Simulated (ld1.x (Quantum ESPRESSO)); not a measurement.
**Pseudopotential generation for Nb**

Niobium (Nb, Z = 41), core [Ar] 3d10, reference valence 4s2 4p6 4d4 5s1 5p0, valence charge 13. Computed at this level: ultrasoft potential, PBE, scalar-relativistic, made with ld1.x (Quantum ESPRESSO) 7.5.

Input file:
```
 &input
   title='Nb', zed=41., rel=1, dft='PBE', iswitch=3,
   config='[Kr] 4d4 5s1 5p0',
   nld=3, rlderiv=3.15, eminld=-6.0, emaxld=5.0, deld=0.02
 /
 &inputp
   pseudotype=3, tm=.true., lloc=-1, rcloc=1.35,
   nlcc=.false.,
   which_augfun='PSQ', rmatch_augfun_nc=.true.,
   file_pseudopw='Nb.UPF', file_wfcaegen='ae.wfc', file_wfcncgen='nc.wfc', file_beta='beta', file_chi='chi', file_wfcusgen='us.wfc'
 /
6
4S  1  0   2.00   0.00  1.55  1.75  0.0
5S  2  0   1.00   0.00  1.55  1.75  0.0
4P  2  1   6.00   0.00  1.75  2.05  0.0
5P  3  1   0.00   0.00  1.75  2.05  0.0
4D  3  2   4.00   0.00  2.40  2.90  0.0
4D  3  2   0.00   0.50  2.40  2.90  0.0
 &test
   configts(1)='4s2 4p6 4d4 5s1 5p0'
 /
```

Input of the test run:
```
 &input
   title='Nb', zed=41., rel=1, dft='PBE', iswitch=2,
   config='[Kr] 4d4 5s1 5p0'
 /
 &test
   file_pseudo='Nb.UPF', nconf=8,
   configts(1)='4s2 4p6 4d4 5s1 5p0',
   configts(2)='4s2 4p6 4d4 5s0 5p0',
   configts(3)='4s2 4p6 4d3 5s0 5p0',
   configts(4)='4s2 4p6 4d2 5s0 5p0',
   configts(5)='4s2 4p6 4d3 5s1 5p1',
   configts(6)='4s2 4p6 4d3 5s1 5p0',
   configts(7)='4s1 4p6 4d4 5s1 5p0',
   configts(8)='4s2 4p6 4d5 5s0 5p0'
 /
```

Hardware: 1 CPU thread, shared host.

Launched with:
```bash
ld1.x < Nb.in > Nb.out
```

Log:
```
     Program LD1 v.7.5
     --------------------------- All-electron run ----------------------------

     Nb
     scalar relativistic calculation

     atomic number is 41.00
     dft =PBE   lsd =0 sic =0 latt =0  beta=0.20 tr2=1.0E-14
     Exchange-correlation= PBE
                           (   1   4   3   4   0   0   0)
     mesh =1227 r(mesh) = 100.62774 a.u. xmin = -7.00 dx = 0.01250
     1 Ry =  13.60569312 eV, c = 137.03599908

     n l     nl                  e(Ry)          e(Ha)          e(eV)
     1 0     1S 1( 2.00)     -1382.4059      -691.2029    -18808.5898
     2 0     2S 1( 2.00)      -193.3636       -96.6818     -2630.8458
     2 1     2P 1( 6.00)      -172.6539       -86.3269     -2349.0758
     3 0     3S 1( 2.00)       -32.2625       -16.1312      -438.9531
     3 1     3P 1( 6.00)       -25.4924       -12.7462      -346.8419
     4 0     4S 1( 2.00)        -4.2918        -2.1459       -58.3934
     4 1     4P 1( 6.00)        -2.5372        -1.2686       -34.5207
     3 2     3D 1(10.00)       -14.4271        -7.2136      -196.2913
     4 2     4D 1( 4.00)        -0.2234        -0.1117        -3.0401
     5 0     5S 1( 1.00)        -0.2927        -0.1463        -3.9817
     5 1     5P 1( 0.00)        -0.0816        -0.0408        -1.1108

     final scf error:  2.7E-15 reached in  33 iterations

     Etot =   -7639.229153 Ry,   -3819.614576 Ha, -103937.007546 eV

     Ekin =    7865.606760 Ry,    3932.803380 Ha,  107017.031802 eV
     Encl =  -18404.451792 Ry,   -9202.225896 Ha, -250405.323176 eV
     Eh   =    3136.952470 Ry,    1568.476235 Ha,   42680.412646 eV
     Exc  =    -237.336591 Ry,    -118.668295 Ha,   -3229.128818 eV

     normalization and overlap integrals

     s(1S/1S) =  1.000000  <r> =   0.0361  <r2> =    0.0018  r(max) =   0.0235
     s(2S/2S) =  1.000000  <r> =   0.1580  <r2> =    0.0294  r(max) =   0.1335
     s(2P/2P) =  1.000000  <r> =   0.1377  <r2> =    0.0232  r(max) =   0.1066
     s(3S/3S) =  1.000000  <r> =   0.4432  <r2> =    0.2251  r(max) =   0.3961
     s(3P/3P) =  1.000000  <r> =   0.4458  <r2> =    0.2314  r(max) =   0.3912
     s(4S/4S) =  1.000000  <r> =   1.1592  <r2> =    1.5246  r(max) =   1.0371
     s(4P/4P) =  1.000000  <r> =   1.3033  <r2> =    1.9519  r(max) =   1.1179
     s(3D/3D) =  1.000000  <r> =   0.4330  <r2> =    0.2261  r(max) =   0.3325
     s(4D/4D) =  1.000000  <r> =   2.2153  <r2> =    6.2771  r(max) =   1.4902
     s(5S/5S) =  1.000000  <r> =   3.7295  <r2> =   16.0135  r(max) =   3.0769
     s(5P/5P) =  1.000000  <r> =   5.4740  <r2> =   35.3447  r(max) =   4.2585

     ------------------------ End of All-electron run ------------------------

     --------------------- Generating US pseudopotential ---------------------

      Generating local potential from pseudized AE potential:
      Matching radius rcloc =   1.3500

      Local pseudo, rcloc= 1.365 Estimated cut-off energy=    13.36 Ry
      Wfc-us  4S rcutus= 1.753  Estimated cut-off energy=    17.53 Ry
      Wfc-us  5S rcutus= 1.753  Estimated cut-off energy=    34.73 Ry
      Wfc-us  4P rcutus= 2.037  Estimated cut-off energy=    20.43 Ry
      Wfc-us  5P rcutus= 2.037  Estimated cut-off energy=    37.60 Ry
      Wfc-us  4D rcutus= 2.890  Estimated cut-off energy=    13.91 Ry
      Wfc-us  4D rcutus= 2.890  Estimated cut-off energy=    24.04 Ry

     Q pseudized with Bessel functions
     Expected ecutrho=     149.1528 due to l1=  0   l2=  2

     ------------------- End of pseudopotential generation -------------------

     --------------------------- All-electron run ----------------------------

     Nb
     scalar relativistic calculation

     atomic number is 41.00
     dft =PBE   lsd =0 sic =0 latt =0  beta=0.20 tr2=1.0E-14
     Exchange-correlation= PBE
                           (   1   4   3   4   0   0   0)
     mesh =1227 r(mesh) = 100.62774 a.u. xmin = -7.00 dx = 0.01250
     1 Ry =  13.60569312 eV, c = 137.03599908

     n l     nl                  e(Ry)          e(Ha)          e(eV)
     1 0     1S 1( 2.00)     -1382.4059      -691.2029    -18808.5898
     2 0     2S 1( 2.00)      -193.3636       -96.6818     -2630.8458
     2 1     2P 1( 6.00)      -172.6539       -86.3269     -2349.0758
     3 0     3S 1( 2.00)       -32.2625       -16.1312      -438.9531
     3 1     3P 1( 6.00)       -25.4924       -12.7462      -346.8419
     4 0     4S 1( 2.00)        -4.2918        -2.1459       -58.3934
     4 1     4P 1( 6.00)        -2.5372        -1.2686       -34.5207
     3 2     3D 1(10.00)       -14.4271        -7.2136      -196.2913
     4 2     4D 1( 4.00)        -0.2234        -0.1117        -3.0401
     5 0     5S 1( 1.00)        -0.2927        -0.1463        -3.9817
     5 1     5P 1( 0.00)        -0.0816        -0.0408        -1.1108

     final scf error:  2.7E-15 reached in  33 iterations

     Etot =   -7639.229153 Ry,   -3819.614576 Ha, -103937.007546 eV

     Ekin =    7865.606760 Ry,    3932.803380 Ha,  107017.031802 eV
     Encl =  -18404.451792 Ry,   -9202.225896 Ha, -250405.323176 eV
     Eh   =    3136.952470 Ry,    1568.476235 Ha,   42680.412646 eV
     Exc  =    -237.336591 Ry,    -118.668295 Ha,   -3229.128818 eV

     normalization and overlap integrals

     s(1S/1S) =  1.000000  <r> =   0.0361  <r2> =    0.0018  r(max) =   0.0235
     s(2S/2S) =  1.000000  <r> =   0.1580  <r2> =    0.0294  r(max) =   0.1335
     s(2P/2P) =  1.000000  <r> =   0.1377  <r2> =    0.0232  r(max) =   0.1066
     s(3S/3S) =  1.000000  <r> =   0.4432  <r2> =    0.2251  r(max) =   0.3961
     s(3P/3P) =  1.000000  <r> =   0.4458  <r2> =    0.2314  r(max) =   0.3912
     s(4S/4S) =  1.000000  <r> =   1.1592  <r2> =    1.5246  r(max) =   1.0371
     s(4P/4P) =  1.000000  <r> =   1.3033  <r2> =    1.9519  r(max) =   1.1179
     s(3D/3D) =  1.000000  <r> =   0.4330  <r2> =    0.2261  r(max) =   0.3325
     s(4D/4D) =  1.000000  <r> =   2.2153  <r2> =    6.2771  r(max) =   1.4902
     s(5S/5S) =  1.000000  <r> =   3.7295  <r2> =   16.0135  r(max) =   3.0769
     s(5P/5P) =  1.000000  <r> =   5.4740  <r2> =   35.3447  r(max) =   4.2585

     ------------------------ End of All-electron run ------------------------

     Computing logarithmic derivative in   3.13521
     Computing logarithmic derivative in   3.13521
     Computing the partial wave expansion
     R is outside the sphere for l=    0 j= 0.00
     R is outside the sphere for l=    0 j= 0.00
     R is outside the sphere for l=    1 j= 0.00
     R is outside the sphere for l=    1 j= 0.00
     R is outside the sphere for l=    2 j= 0.00
     R is outside the sphere for l=    2 j= 0.00

     ---------------------- Testing the pseudopotential ----------------------

     Nb
     scalar relativistic calculation

     atomic number is 41.00   valence charge is 13.00
     dft =PBE   lsd =0 sic =0 latt =0  beta=0.20 tr2=1.0E-14
     mesh =1227 r(mesh) = 100.62774 xmin = -7.00 dx = 0.01250

     n l     nl             e AE (Ry)        e PS (Ry)    De AE-PS (Ry)
     1 0     4S   1( 2.00)       -4.29183       -4.29182       -0.00001
     2 1     4P   1( 6.00)       -2.53723       -2.53722       -0.00001
     3 2     4D   1( 4.00)       -0.22345       -0.22344       -0.00001
     2 0     5S   1( 1.00)       -0.29265       -0.29265       -0.00001
     3 1     5P   1( 0.00)       -0.08164       -0.08164       -0.00000

     eps = 3.7E-16  iter =  6

     Etot =   -7639.229153 Ry,   -3819.614576 Ha, -103937.007546 eV
     Etotps =  -115.275285 Ry,     -57.637642 Ha,   -1568.400148 eV

     Ekin =      29.637222 Ry,      14.818611 Ha,     403.234950 eV
     Encl =    -256.808835 Ry,    -128.404418 Ha,   -3494.062200 eV
     Ehrt =      94.294777 Ry,      47.147389 Ha,    1282.945801 eV
     Ecxc =     -13.331460 Ry,      -6.665730 Ha,    -181.383751 eV
     Epseu=      30.933011 Ry,      15.466505 Ha,     420.865053 eV

     ---------------------- End of pseudopotential test ----------------------
```

Output of the test run (extracts):
```
     ---------------------- Testing the pseudopotential ----------------------

     Nb
     scalar relativistic calculation

     atomic number is 41.00   valence charge is 13.00
     dft =PBE   lsd =0 sic =0 latt =0  beta=0.20 tr2=1.0E-14
     mesh =1227 r(mesh) = 100.62774 xmin = -7.00 dx = 0.01250

     n l     nl             e AE (Ry)        e PS (Ry)    De AE-PS (Ry)
     1 0     4S   1( 2.00)       -4.29183       -4.29182       -0.00001
     2 1     4P   1( 6.00)       -2.53723       -2.53722       -0.00001
     3 2     4D   1( 4.00)       -0.22345       -0.22344       -0.00001
     2 0     5S   1( 1.00)       -0.29265       -0.29265       -0.00001
     3 1     5P   1( 0.00)       -0.08164       -0.08164       -0.00000

     eps = 3.7E-16  iter =  6

     Etot =   -7639.229153 Ry,   -3819.614576 Ha, -103937.007546 eV
     Etotps =  -115.275285 Ry,     -57.637642 Ha,   -1568.400148 eV

     Ekin =      29.637222 Ry,      14.818611 Ha,     403.234950 eV
     Encl =    -256.808835 Ry,    -128.404418 Ha,   -3494.062200 eV
     Ehrt =      94.294777 Ry,      47.147389 Ha,    1282.945801 eV
     Ecxc =     -13.331460 Ry,      -6.665730 Ha,    -181.383751 eV
     Epseu=      30.933011 Ry,      15.466505 Ha,     420.865053 eV

     ---------------------- End of pseudopotential test ----------------------

     ---------------------- Testing the pseudopotential ----------------------

     Nb
     scalar relativistic calculation

     atomic number is 41.00   valence charge is 13.00
     dft =PBE   lsd =0 sic =0 latt =0  beta=0.20 tr2=1.0E-14
     mesh =1227 r(mesh) = 100.62774 xmin = -7.00 dx = 0.01250

     n l     nl             e AE (Ry)        e PS (Ry)    De AE-PS (Ry)
     1 0     4S   1( 2.00)       -4.76327       -4.76085       -0.00242
     2 1     4P   1( 6.00)       -3.01133       -3.00903       -0.00229
     3 2     4D   1( 4.00)       -0.68415       -0.68391       -0.00024
     2 0     5S   1( 0.00)       -0.69244       -0.69304        0.00061
     3 1     5P   1( 0.00)       -0.42277       -0.42324        0.00047

     eps = 9.6E-15  iter =  9

     Etot =   -7638.741336 Ry,   -3819.370668 Ha, -103930.370459 eV
     Etotps =  -114.787095 Ry,     -57.393547 Ha,   -1561.757983 eV
     dEtot_ae =       0.487817 Ry
     dEtot_ps =       0.488190 Ry,   Delta E=      -0.000373 Ry

     Ekin =      28.662715 Ry,      14.331358 Ha,     389.976106 eV
     Encl =    -250.839691 Ry,    -125.419846 Ha,   -3412.847861 eV
     Ehrt =      88.412899 Ry,      44.206449 Ha,    1202.918770 eV
     Ecxc =     -13.089868 Ry,      -6.544934 Ha,    -178.096726 eV
     Epseu=      32.066851 Ry,      16.033425 Ha,     436.291729 eV

     ---------------------- End of pseudopotential test ----------------------

     ---------------------- Testing the pseudopotential ----------------------

     Nb
     scalar relativistic calculation

     atomic number is 41.00   valence charge is 13.00
     dft =PBE   lsd =0 sic =0 latt =0  beta=0.20 tr2=1.0E-14
     mesh =1227 r(mesh) = 100.62774 xmin = -7.00 dx = 0.01250

     n l     nl             e AE (Ry)        e PS (Ry)    De AE-PS (Ry)
     1 0     4S   1( 2.00)       -5.57804       -5.51351       -0.06453  !
     2 1     4P   1( 6.00)       -3.81260       -3.75239       -0.06021  !
     3 2     4D   1( 3.00)       -1.40379       -1.37536       -0.02843  !
     2 0     5S   1( 0.00)       -1.24362       -1.23624       -0.00738  !
     3 1     5P   1( 0.00)       -0.89815       -0.89855        0.00040

     eps = 3.2E-15  iter = 12

     Etot =   -7637.709395 Ry,   -3818.854697 Ha, -103916.330190 eV
     Etotps =  -113.767834 Ry,     -56.883917 Ha,   -1547.890233 eV
     dEtot_ae =       1.519758 Ry
     dEtot_ps =       1.507451 Ry,   Delta E=       0.012307 Ry

     Ekin =      27.606102 Ry,      13.803051 Ha,     375.600157 eV
     Encl =    -241.814465 Ry,    -120.907233 Ha,   -3290.053407 eV
     Ehrt =      79.862671 Ry,      39.931336 Ha,    1086.586996 eV
     Ecxc =     -12.519455 Ry,      -6.259728 Ha,    -170.335863 eV
     Epseu=      33.097313 Ry,      16.548657 Ha,     450.311884 eV

     ---------------------- End of pseudopotential test ----------------------

     ---------------------- Testing the pseudopotential ----------------------

     Nb
     scalar relativistic calculation

     atomic number is 41.00   valence charge is 13.00
     dft =PBE   lsd =0 sic =0 latt =0  beta=0.20 tr2=1.0E-14
     mesh =1227 r(mesh) = 100.62774 xmin = -7.00 dx = 0.01250

     n l     nl             e AE (Ry)        e PS (Ry)    De AE-PS (Ry)
     1 0     4S   1( 2.00)       -6.53694       -8.77224        2.23530  !
     2 1     4P   1( 6.00)       -4.75007       -4.75007        0.00000
     3 2     4D   1( 2.00)       -2.24874       -2.24874        0.00000
     2 0     5S   1( 0.00)       -1.87832       -1.87832        0.00000
     3 1     5P   1( 0.00)       -1.46106       -1.46106        0.00000

     eps = 5.3E-29  iter =  6

     Etot =   -7635.892190 Ry,   -3817.946095 Ha, -103891.605858 eV
     Etotps =   -50.542407 Ry,     -25.271204 Ha,    -687.664482 eV
     dEtot_ae =       3.336963 Ry
     dEtot_ps =      64.732878 Ry,   Delta E=     -61.395915 Ry

     Ekin =     -50.542407 Ry,     -25.271204 Ha,    -687.664482 eV
     Encl =       0.000000 Ry,       0.000000 Ha,       0.000000 eV
     Ehrt =       0.000000 Ry,       0.000000 Ha,       0.000000 eV
     Ecxc =       0.000000 Ry,       0.000000 Ha,       0.000000 eV

     ---------------------- End of pseudopotential test ----------------------

     ---------------------- Testing the pseudopotential ----------------------

     Nb
     scalar relativistic calculation

     atomic number is 41.00   valence charge is 13.00
     dft =PBE   lsd =0 sic =0 latt =0  beta=0.20 tr2=1.0E-14
     mesh =1227 r(mesh) = 100.62774 xmin = -7.00 dx = 0.01250

     n l     nl             e AE (Ry)        e PS (Ry)    De AE-PS (Ry)
     1 0     4S   1( 2.00)       -4.56664       -4.52165       -0.04500  !
     2 1     4P   1( 6.00)       -2.80161       -2.76006       -0.04155  !
     3 2     4D   1( 3.00)       -0.42590       -0.40809       -0.01781  !
     2 0     5S   1( 1.00)       -0.40176       -0.39931       -0.00245
     3 1     5P   1( 1.00)       -0.15257       -0.15338        0.00081

     eps = 6.7E-15  iter = 14

     Etot =   -7639.024018 Ry,   -3819.512009 Ha, -103934.216552 eV
     Etotps =  -115.078619 Ry,     -57.539309 Ha,   -1565.724373 eV
     dEtot_ae =       0.205134 Ry
     dEtot_ps =       0.196666 Ry,   Delta E=       0.008468 Ry

     Ekin =      30.089461 Ry,      15.044730 Ha,     409.387967 eV
     Encl =    -254.290417 Ry,    -127.145209 Ha,   -3459.797383 eV
     Ehrt =      91.629878 Ry,      45.814939 Ha,    1246.688007 eV
     Ecxc =     -13.077269 Ry,      -6.538635 Ha,    -177.925310 eV
     Epseu=      30.569729 Ry,      15.284864 Ha,     415.922346 eV

     ---------------------- End of pseudopotential test ----------------------

     ---------------------- Testing the pseudopotential ----------------------

     Nb
     scalar relativistic calculation

     atomic number is 41.00   valence charge is 13.00
     dft =PBE   lsd =0 sic =0 latt =0  beta=0.20 tr2=1.0E-14
     mesh =1227 r(mesh) = 100.62774 xmin = -7.00 dx = 0.01250

     n l     nl             e AE (Ry)        e PS (Ry)    De AE-PS (Ry)
     1 0     4S   1( 2.00)       -4.98381       -4.93789       -0.04593  !
     2 1     4P   1( 6.00)       -3.21962       -3.17683       -0.04279  !
     3 2     4D   1( 3.00)       -0.83799       -0.82014       -0.01785  !
     2 0     5S   1( 1.00)       -0.77168       -0.76849       -0.00319
     3 1     5P   1( 0.00)       -0.47853       -0.47996        0.00143

     eps = 3.8E-15  iter = 14

     Etot =   -7638.713366 Ry,   -3819.356683 Ha, -103929.989915 eV
     Etotps =  -114.766881 Ry,     -57.383440 Ha,   -1561.482961 eV
     dEtot_ae =       0.515786 Ry
     dEtot_ps =       0.508404 Ry,   Delta E=       0.007382 Ry

     Ekin =      29.073402 Ry,      14.536701 Ha,     395.563785 eV
     Encl =    -249.075848 Ry,    -124.537924 Ha,   -3388.849557 eV
     Ehrt =      86.459448 Ry,      43.229724 Ha,    1176.340711 eV
     Ecxc =     -12.836238 Ry,      -6.418119 Ha,    -174.645911 eV
     Epseu=      31.612356 Ry,      15.806178 Ha,     430.108011 eV

     ---------------------- End of pseudopotential test ----------------------
```

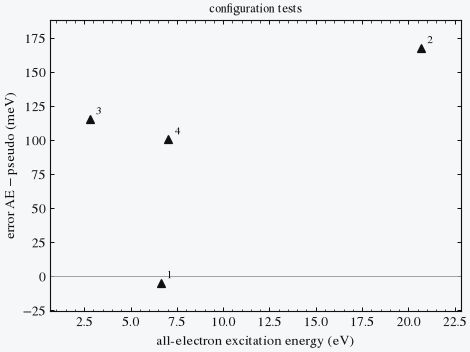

Fig. 1: Errors, all-electron minus pseudo, of the energies of valence configurations relative to the unpolarised reference 4s2 4p6 4d4 5s1 5p0. Points: 1 = 4s2 4p6 4d4 5s0 5p0; 2 = 4s2 4p6 4d3 5s0 5p0; 3 = 4s2 4p6 4d3 5s1 5p1; 4 = 4s2 4p6 4d3 5s1 5p0. Not all tests gave a result: test run stopped at test 6 of 7 (negative rho), 1 before it not solved.

- Worst configuration: 4s2 4p6 4d3 5s0 5p0 (charge +2): the error is +167 meV on an all-electron energy of +20.68 eV relative to the reference, or 0.81 %.
- Errors in meV: 4s2 4p6 4d4 5s0 5p0: -5.1; 4s2 4p6 4d3 5s0 5p0: +167; 4s2 4p6 4d3 5s1 5p1: +115; 4s2 4p6 4d3 5s1 5p0: +100.
- Configurations within 10 meV and within 50 meV: 1 and 1 of 4. The potential isn't sound: its overlap operator has a negative eigenvalue, -1.7. The s, p and d channels couldn't be tested for ghost states or cutoffs, since the overlap operator isn't positive definite there.

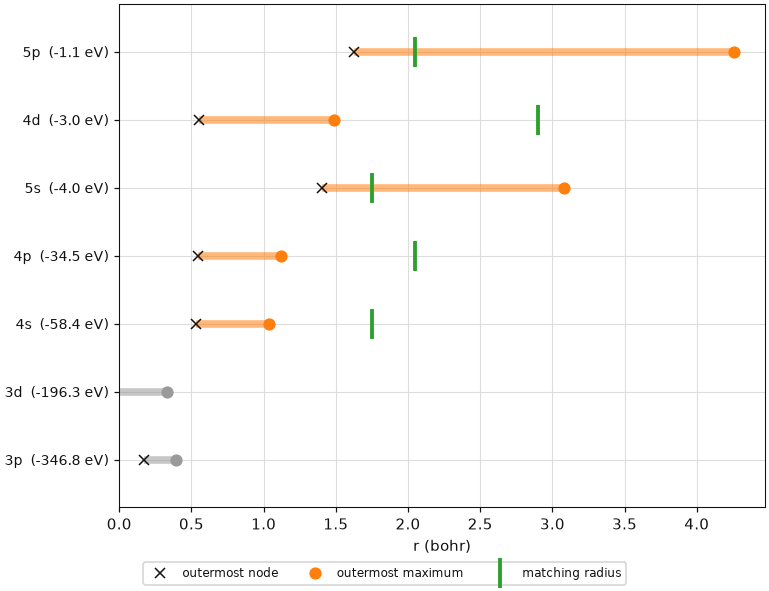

Fig. 2: Outer shells of the all-electron reference atom: each bar runs from the outermost node (or the nucleus) to the outermost maximum of u(r); the tick is the radius chosen for the pseudo-wave. Shells without a tick have no pseudo-wave of their own. Levels, nodes and maxima are from ld1.x, scalar-relativistic.

- Radii against the shells: 4s: 1.75 bohr, outside the maximum; 4p: 2.05 bohr, outside the maximum; 5s: 1.75 bohr, between node and maximum; 4d: 2.90 bohr, outside the maximum; 5p: 2.05 bohr, between node and maximum.

Results in brief:

- outcome: generated, but the overlap operator is not positive, so unusable
- configuration tests: test run stopped at test 6 of 7 (negative rho), 1 before it not solved
- lowest eigenvalue of the overlap operator S in a Bessel basis (separate test): -1.7 (s channel); it is negative, so in a basis up to 400 Ry S is not positive definite
- density cutoff estimated by the generator: 149 Ry
- largest excitation error among the tests solved: +167 meV (all-electron minus pseudo) for 4s2 4p6 4d3 5s0 5p0
- range over which the phases arctan(r u′/u) at the test radius agree within 0.05 rad (a looser test near the poles than one of phase shifts): s: up to about 3.5 Ry; p: up to about 4.1 Ry; d: not judged
- wall time: 1.9 s

Remarks:

The scattering phases part by more than π/2 and stay apart in d from about 0.0 Ry: a level there is either far displaced or one that only the pseudo-atom has. The s, p and d channels couldn't be tested for ghost states or cutoffs, since the overlap operator isn't positive definite there.
